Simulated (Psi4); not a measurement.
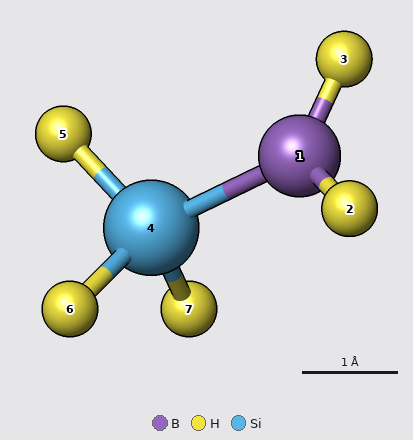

Fig. 1: The structure (ball-and-stick view, seen at a tilt; atoms are numbered from 1 in the order of the input).

**Single-point calculation, with input and output: BSiH₅**

BSiH₅ (BH2(SiH3)), SMILES [H]B([H])[SiH3], computed with FNO-CCSD(T)/heavy-aug-cc-pVDZ, RHF (Psi4 1.11).

The geometry comes from this level: GFN2-xTB.

**Input (input.dat)**
```
memory 1.6 GB

molecule {
  0 1
  B      0.595540     1.038560     0.005960
  H      1.765140     1.076930     0.027400
  H      0.039220     2.066980    -0.048000
  Si    -0.377680    -0.657970     0.018400
  H     -1.713750    -0.605710     0.632990
  H      0.300530    -1.764180     0.713070
  H     -0.608990    -1.154610    -1.349820
}

set {
  basis heavy-aug-cc-pVDZ
  scf_type df
  freeze_core true
  cc_type df
  occ_tolerance 1e-06
  level_shift 1.0
  maxiter 80
}

energy_value, wavefunction = energy("fno-ccsd(t)", return_wfn=True)
print_variables()
```

Launch command:
```bash
psi4 -i input.dat -o output.dat -n 1
```

**Log**
```
Psi4 1.11 release

    For method 'FNO-CCSD(T)', SCF Algorithm Type (re)set to DISK_DF.

   => Loading Basis Set <=

    Name: HEAVY-AUG-CC-PVDZ
    Role: ORBITAL
    Keyword: BASIS

         ---------------------------------------------------------
                                   SCF
                              RHF Reference
                        1 Threads,   1525 MiB Core
         ---------------------------------------------------------

  ==> Geometry <==

    Molecular point group: c1
    Full point group: C1

    Geometry (in Angstrom), charge = 0, multiplicity = 1:

       Center              X                  Y                   Z               Mass
    ------------   -----------------  -----------------  -----------------  -----------------
         B            0.691607331775     1.205684648121    -0.006665457863    11.009305360000
         H            1.861207331775     1.244054648121     0.014774542137     1.007825032230
         H            0.135287331775     2.234104648121    -0.060625457863     1.007825032230
         SI          -0.281612668225    -0.490845351879     0.005774542137    27.976926534650
         H           -1.617682668225    -0.438585351879     0.620364542137     1.007825032230
         H            0.396597331775    -1.597055351879     0.700444542137     1.007825032230
         H           -0.512922668225    -0.987485351879    -1.362445457863     1.007825032230

  Running in c1 symmetry.

  Rotational constants: A =      2.25532  B =      0.37317  C =      0.35759 [cm^-1]
  Rotational constants: A =  67612.79531  B =  11187.48692  C =  10720.17755 [MHz]
  Nuclear repulsion =   48.520134215931222

  Charge       = 0
  Multiplicity = 1
  Electrons    = 24
  Nalpha       = 12
  Nbeta        = 12

  ==> Algorithm <==

  SCF Algorithm Type is DISK_DF.
  DIIS enabled.
  MOM disabled.
  Fractional occupation disabled.
  Guess Type is SAD.
  Energy threshold   = 1.00e-08
  Density threshold  = 1.00e-08
  Integral threshold = 1.00e-12

  ==> Primary Basis <==

  Basis Set: HEAVY-AUG-CC-PVDZ
    Blend: HEAVY-AUG-CC-PVDZ
    Number of shells: 35
    Number of basis functions: 75
    Number of Cartesian functions: 79
    Spherical Harmonics?: true
    Max angular momentum: 2

   => Loading Basis Set <=

    Name: (HEAVY-AUG-CC-PVDZ AUX)
    Role: JKFIT
    Keyword: DF_BASIS_SCF

  ==> Integral Setup <==

  ==> DiskDFJK: Density-Fitted J/K Matrices <==

    J tasked:                  Yes
    K tasked:                  Yes
    wK tasked:                  No
    Integrals threads:           1
    Memory [MiB]:             1144
    Algorithm:                Core
    Integral Cache:           SAVE
    Schwarz Cutoff:          1E-12
    Fitting Condition:       1E-10

   => Auxiliary Basis Set <=

  Basis Set: (HEAVY-AUG-CC-PVDZ AUX)
    Blend: HEAVY-AUG-CC-PVDZ-JKFIT
    Number of shells: 113
    Number of basis functions: 329
    Number of Cartesian functions: 376
    Spherical Harmonics?: true
    Max angular momentum: 3

  Minimum eigenvalue in the overlap matrix is 6.6486967579E-04.
  Reciprocal condition number of the overlap matrix is 1.1084213003E-04.
    Using symmetric orthogonalization.

  ==> Pre-Iterations <==

  SCF Guess: Superposition of Atomic Densities via on-the-fly atomic UHF (no occupation information).

   -------------------------
    Irrep   Nso     Nmo
   -------------------------
     A         75      75
   -------------------------
    Total      75      75
   -------------------------

  ==> Iterations <==

                           Total Energy        Delta E     RMS |[F,P]|

   @DF-RHF iter SAD:  -315.67675597528375   -3.15677e+02   0.00000e+00
   @DF-RHF iter   1:  -316.43372613143663   -7.56970e-01   2.23007e-03 DIIS/ADIIS
   @DF-RHF iter   2:  -316.47153482222654   -3.78087e-02   7.20894e-04 DIIS/ADIIS
   @DF-RHF iter   3:  -316.47584592240605   -4.31110e-03   2.36693e-04 DIIS/ADIIS
   @DF-RHF iter   4:  -316.47654781745058   -7.01895e-04   3.78911e-05 DIIS
   @DF-RHF iter   5:  -316.47656596876374   -1.81513e-05   7.52909e-06 DIIS
   @DF-RHF iter   6:  -316.47656661923213   -6.50468e-07   1.41211e-06 DIIS
   @DF-RHF iter   7:  -316.47656664065397   -2.14218e-08   2.60444e-07 DIIS
   @DF-RHF iter   8:  -316.47656664134286   -6.88885e-10   5.29624e-08 DIIS
   @DF-RHF iter   9:  -316.47656664137872   -3.58682e-11   1.62931e-08 DIIS
   @DF-RHF iter  10:  -316.47656664138384   -5.11591e-12   6.54360e-09 DIIS
  Energy and wave function converged.

  ==> Post-Iterations <==

    Orbital Energies [Eh]
    ---------------------

    Doubly Occupied:

       1A    -68.758059     2A     -7.619158     3A     -6.111893
       4A     -4.217869     5A     -4.217606     6A     -4.217309
       7A     -0.759108     8A     -0.662119     9A     -0.518964
      10A     -0.475445    11A     -0.459791    12A     -0.431541

    Virtual:

      13A      0.025380    14A      0.044623    15A      0.064075
      16A      0.065291    17A      0.079980    18A      0.081974
      19A      0.086885    20A      0.094184    21A      0.161087
      22A      0.166639    23A      0.181649    24A      0.219897
      25A      0.224112    26A      0.256112    27A      0.278420
      28A      0.293636    29A      0.296083    30A      0.334011
      31A      0.339949    32A      0.368829    33A      0.380657
      34A      0.413105    35A      0.431491    36A      0.462179
      37A      0.468860    38A      0.505944    39A      0.512130
      40A      0.576086    41A      0.593880    42A      0.630732
      43A      0.653363    44A      0.655597    45A      0.687222
      46A      0.689515    47A      0.712917    48A      0.741845
      49A      0.837701    50A      0.858824    51A      0.903242
      52A      1.020374    53A      1.034060    54A      1.130939
      55A      1.223947    56A      1.305159    57A      1.322705
      58A      1.450642    59A      1.501701    60A      1.509078
      61A      1.639321    62A      1.659304    63A      1.693195
      64A      1.847193    65A      1.869276    66A      1.916560
      67A      1.977441    68A      1.994035    69A      2.105145
      70A      2.238720    71A      2.270814    72A      2.320578
      73A      2.375828    74A      2.650072    75A      2.660274

    Final Occupation by Irrep:
              A
    DOCC [    12 ]
    NA   [    12 ]
    NB   [    12 ]

  @DF-RHF Final Energy:  -316.47656664138384

   => Energetics <=

    Nuclear Repulsion Energy =             48.5201342159312219
    One-Electron Energy =                -533.0956758999703879
    Two-Electron Energy =                 168.0989750426553542
    Total Energy =                       -316.4765666413838403

Computation Completed

Properties will be evaluated at   0.000000,   0.000000,   0.000000 [a0]

Properties computed using the SCF density matrix

 Multipole Moments:

 ------------------------------------------------------------------------------------
     Multipole            Electronic (a.u.)      Nuclear  (a.u.)        Total (a.u.)
 ------------------------------------------------------------------------------------

 L = 1.  Multiply by 2.5417464519 to convert [e a0] to [Debye]
 Dipole X            :          0.5669985           -0.4196213            0.1473771
 Dipole Y            :          0.9904337           -0.7339289            0.2565049
 Dipole Z            :          0.0872881           -0.0755342            0.0117538
 Magnitude           :                                                    0.2960624

 ------------------------------------------------------------------------------------

	total time  =          1 seconds =       0.02 minutes
  Constructing Basis Sets for FNOCC...

   => Loading Basis Set <=

    Name: (HEAVY-AUG-CC-PVDZ AUX)
    Role: JKFIT
    Keyword: DF_BASIS_SCF

   => Loading Basis Set <=

    Name: (HEAVY-AUG-CC-PVDZ AUX)
    Role: RIFIT
    Keyword: DF_BASIS_CC

        *******************************************************
        *                                                     *
        *                       DF-CCSD                       *
        *                 Density-fitted CCSD                 *
        *                                                     *
        *                                                     *
        *******************************************************

  ==> 3-index integrals <==

 => Primary Basis Set <=

  Basis Set: HEAVY-AUG-CC-PVDZ
    Blend: HEAVY-AUG-CC-PVDZ
    Number of shells: 35
    Number of basis functions: 75
    Number of Cartesian functions: 79
    Spherical Harmonics?: true
    Max angular momentum: 2

 => Auxiliary Basis Set <=

  Basis Set: (HEAVY-AUG-CC-PVDZ AUX)
    Blend: HEAVY-AUG-CC-PVDZ-RI
    Number of shells: 80
    Number of basis functions: 234
    Number of Cartesian functions: 271
    Spherical Harmonics?: true
    Max angular momentum: 3

  DFTensor Memory: Qso construction needs 0.020 GiB; user supplied 1.416 GiB.
    Number of auxiliary functions:         234

  ==> Frozen Natural Orbitals <==

        Doubles contribution to MP2 energy in full space:      -0.192522517674

        Cutoff for significant NO occupancy: 1.000e-06

        Number of virtual orbitals in original space:     63
        Number of virtual orbitals in truncated space:    61

  ==> Memory <==

        Total memory available:              1.490 [GiB]
        CCSD memory requirements:            0.027 [GiB]
            3-index integrals:               0.010 [GiB]
            CCSD intermediates:              0.017 [GiB]
        (T) algorithm:                       0.002 [GiB] (low-memory)

  ==> Input parameters <==

        Freeze core orbitals?                 yes
        Use frozen natural orbitals?          yes
        r_convergence:                  1.000e-07
        e_convergence:                  1.000e-06
        Number of DIIS vectors:                 8
        Number of frozen core orbitals:         6
        Number of active occupied orbitals:     6
        Number of active virtual orbitals:     61
        Number of frozen virtual orbitals:      2

  Begin singles and doubles coupled cluster iterations

   Iter  DIIS          Energy       d(Energy)          |d(T)|     time
      0   0 1   -0.1925212221   -0.1925212221    0.2655283106        0
      1   1 1   -0.2268538915   -0.0343326694    0.0631616227        0
      2   2 1   -0.2351248157   -0.0082709243    0.0210043427        0
      3   3 1   -0.2387801225   -0.0036553068    0.0089901642        0
      4   4 1   -0.2387688342    0.0000112883    0.0022696845        1
      5   5 1   -0.2387704514   -0.0000016172    0.0008267731        0
      6   6 1   -0.2387714480   -0.0000009966    0.0002837247        0
      7   7 1   -0.2387722807   -0.0000008327    0.0000934130        0
      8   8 1   -0.2387730309   -0.0000007502    0.0000267905        0
      9   8 2   -0.2387726852    0.0000003457    0.0000078195        0
     10   8 3   -0.2387727032   -0.0000000180    0.0000028761        0
     11   8 4   -0.2387727116   -0.0000000084    0.0000013133        0
     12   8 5   -0.2387727386   -0.0000000270    0.0000006603        1
     13   8 6   -0.2387727513   -0.0000000127    0.0000002867        0
     14   8 7   -0.2387727515   -0.0000000003    0.0000000935        0

  CCSD iterations converged!

        T1 diagnostic:                        0.012526778293
        D1 diagnostic:                        0.030603121378

        OS MP2 FNO correction:               -0.000001031581
        SS MP2 FNO correction:               -0.000000264008
        MP2 FNO correction:                  -0.000001295589

        OS MP2 correlation energy:           -0.166404230208
        SS MP2 correlation energy:           -0.026118287466
        MP2 correlation energy:              -0.192522517674
      * MP2 total energy:                  -316.669089159057

        OS CCSD correlation energy:          -0.210131819020
        SS CCSD correlation energy:          -0.028642228116
        CCSD correlation energy:             -0.238774047135
      * CCSD total energy:                 -316.715340688519

  Total time for CCSD iterations:       1.51 s (user)
                                        0.24 s (system)
                                           2 s (total)

  Time per iteration:                   0.11 s (user)
                                        0.02 s (system)
                                        0.14 s (total)

	total time  =          2 seconds =       0.03 minutes

        *******************************************************
        *                                                     *
        *                      CCSD(T)                        *
        *                                                     *
        *******************************************************

        Using low-memory algorithm.

        num_threads:                      1
        available memory:        1525.88 mb
        memory requirements:        2.16 mb

        Number of abc combinations: 39711

        Computing (T) correction...

        % complete  total time
              10.0         0 s
              20.0         0 s
              30.0         0 s
              40.0         0 s
              50.0         0 s
              60.0         0 s
              70.0         0 s
              80.0         0 s
              90.0         0 s

        (T) energy                            -0.005372655294

        CCSD(T) correlation energy            -0.244146702429
      * CCSD(T) total energy                -316.720713343813

	total time  =          0 seconds =       0.00 minutes

	total time  =          0 seconds =       0.00 minutes

  Variable Map:
  ----------------------------------------------------------------------------
  "(T) CORRECTION ENERGY"                 =>      -0.005372655294
  "CC D1 DIAGNOSTIC"                      =>       0.030603121378
  "CC T1 DIAGNOSTIC"                      =>       0.012526778293
  "CCSD CORRELATION ENERGY"               =>      -0.238774047135
  "CCSD DOUBLES ENERGY"                   =>      -0.238774047135
  "CCSD ITERATIONS"                       =>      15.000000000000
  "CCSD OPPOSITE-SPIN CORRELATION ENERGY" =>      -0.210131819020
  "CCSD SAME-SPIN CORRELATION ENERGY"     =>      -0.028642228116
  "CCSD SINGLES ENERGY"                   =>       0.000000000000
  "CCSD TOTAL ENERGY"                     =>    -316.715340688519
  "CCSD(T) CORRELATION ENERGY"            =>      -0.244146702429
  "CCSD(T) TOTAL ENERGY"                  =>    -316.720713343813
  "CURRENT CORRELATION ENERGY"            =>      -0.244146702429
  "CURRENT ENERGY"                        =>    -316.720713343813
  "CURRENT REFERENCE ENERGY"              =>    -316.476566641384
  "DD SOLVATION ENERGY"                   =>       0.000000000000
  "HF KINETIC ENERGY"                     =>     316.649506872956
  "HF POTENTIAL ENERGY"                   =>    -633.126073514340
  "HF TOTAL ENERGY"                       =>    -316.476566641384
  "HF VIRIAL RATIO"                       =>       1.999453843357
  "MP2 CORRELATION ENERGY"                =>      -0.192522517674
  "MP2 DOUBLES ENERGY"                    =>      -0.192522517674
  "MP2 OPPOSITE-SPIN CORRELATION ENERGY"  =>      -0.166404230208
  "MP2 SAME-SPIN CORRELATION ENERGY"      =>      -0.026118287466
  "MP2 SINGLES ENERGY"                    =>       0.000000000000
  "MP2 TOTAL ENERGY"                      =>    -316.669089159057
  "NAUX (CC)"                             =>     234.000000000000
  "NAUX (SCF)"                            =>     329.000000000000
  "NUCLEAR REPULSION ENERGY"              =>      48.520134215931
  "ONE-ELECTRON ENERGY"                   =>    -533.095675899970
  "PCM POLARIZATION ENERGY"               =>       0.000000000000
  "PE ENERGY"                             =>       0.000000000000
  "SCF ITERATION ENERGY"                  =>    -316.476566641384
  "SCF ITERATIONS"                        =>      10.000000000000
  "SCF TOTAL ENERGY"                      =>    -316.476566641384
  "TWO-ELECTRON ENERGY"                   =>     168.098975042655

  Array Variable Map:
  ----------------------------------------------------------------------------
  "CC ALPHA-ALPHA PAIR ENERGIES"          =>       0.000000000000 ... 0.000000000000 6 by 6
  "CC ALPHA-BETA PAIR ENERGIES"           =>      -0.006366992072 ... -0.014358618252 6 by 6
  "CC SINGLET PAIR ENERGIES"              =>      -0.006366992072 ... -0.014358618252 6 by 6
  "CC TRIPLET PAIR ENERGIES"              =>       0.000000000000 ... 0.000000000000 6 by 6
  "CCSD ALPHA-ALPHA PAIR ENERGIES"        =>       0.000000000000 ... 0.000000000000 6 by 6
  "CCSD ALPHA-BETA PAIR ENERGIES"         =>      -0.006366992072 ... -0.014358618252 6 by 6
  "CCSD SINGLET PAIR ENERGIES"            =>      -0.006366992072 ... -0.014358618252 6 by 6
  "CCSD TRIPLET PAIR ENERGIES"            =>       0.000000000000 ... 0.000000000000 6 by 6
  "CURRENT DIPOLE"                        =>       0.147377148888 ... 0.011753838374 1 by 3
  "MP2 ALPHA-ALPHA PAIR ENERGIES"         =>       0.000000000000 ... 0.000000000000 6 by 6
  "MP2 ALPHA-BETA PAIR ENERGIES"          =>      -0.005156142667 ... -0.011785791231 6 by 6
  "MP2 SINGLET PAIR ENERGIES"             =>      -0.005156142667 ... -0.011785791231 6 by 6
  "MP2 TRIPLET PAIR ENERGIES"             =>       0.000000000000 ... 0.000000000000 6 by 6
  "SCF DIPOLE"                            =>       0.147377148888 ... 0.011753838374 1 by 3
  "SCF TOTAL ENERGIES"                    =>    -315.676755975284 ... -316.476566641384 1 by 11

    Psi4 run time: 0:00:03.76
```

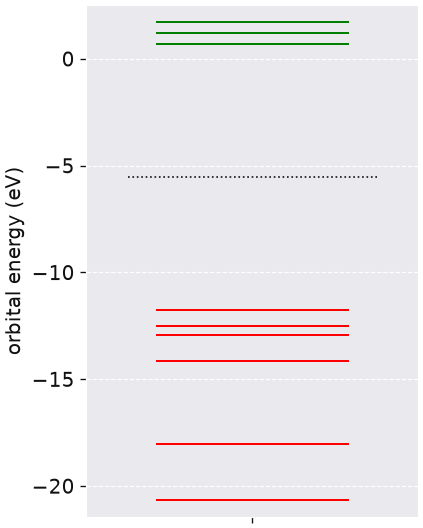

Fig. 2: Orbital energies near the frontier (SCF reference); the dotted line parts filled from empty levels, and levels within 0.02 eV of each other stand side by side. Highest filled −11.74 eV, lowest empty 0.69 eV, 12.43 eV apart.

**Key numbers**

| quantity | value |
| --- | --- |
| outcome | converged |
| total energy | −316.720713 hartree |
| SCF energy | −316.476567 hartree |
| MP2 energy | −316.669089 hartree |
| CCSD energy | −316.715341 hartree |
| correlation energy | −0.244147 hartree |
| (T) correction | −0.005373 hartree |
| basis functions | 75 |
| T1 diagnostic | 0.013 |
| HOMO of the SCF reference | −11.74 eV |
| LUMO of the SCF reference | 0.69 eV |
| hardware | 1 thread of Intel Xeon (Granite Rapids), 16 GiB of memory available, shared host |
| wall time | 4.8 s |
| peak memory | 0.31 GiB |

**Remarks**

Settings chosen away from the usual ones: level_shift set to 1.0.
